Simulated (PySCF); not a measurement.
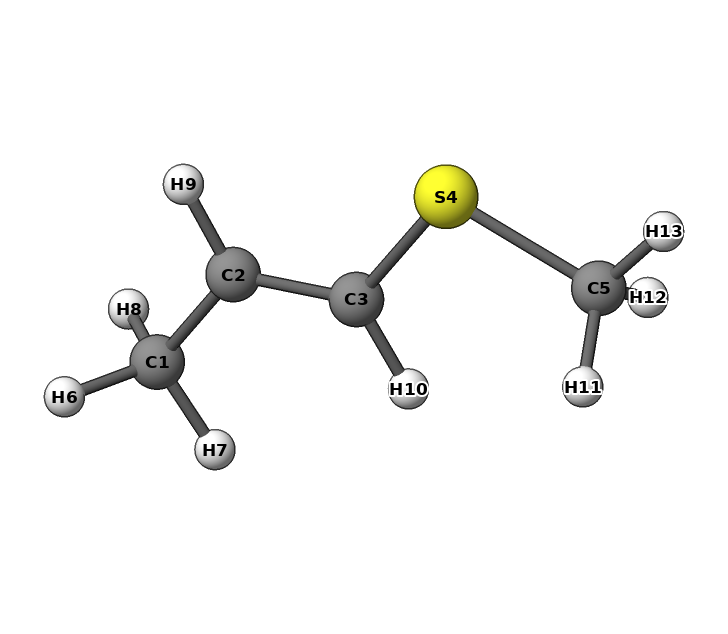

The questions are on isotropic NMR shieldings of the H atoms. Computed geometry: PBE0-D3(BJ)/def2-SVP optimisation. No frequency run is at hand to confirm it as a minimum. Method: GIAO WP04/pcSseg-2 NMR shielding, non-relativistic, gas phase (PySCF 2.14.0).

List the isotropic NMR shieldings of the H atoms.

```tsv
atom	σ (ppm)
H6	29.81
H7	29.97
H8	29.81
H9	26.37
H10	25.90
H11	29.32
H12	29.33
H13	29.91
```

The WP04/pcSseg-2 NMR shielding run behind this (13 atoms in its input) needed 39 s (wall time) on one thread (processor not recorded).
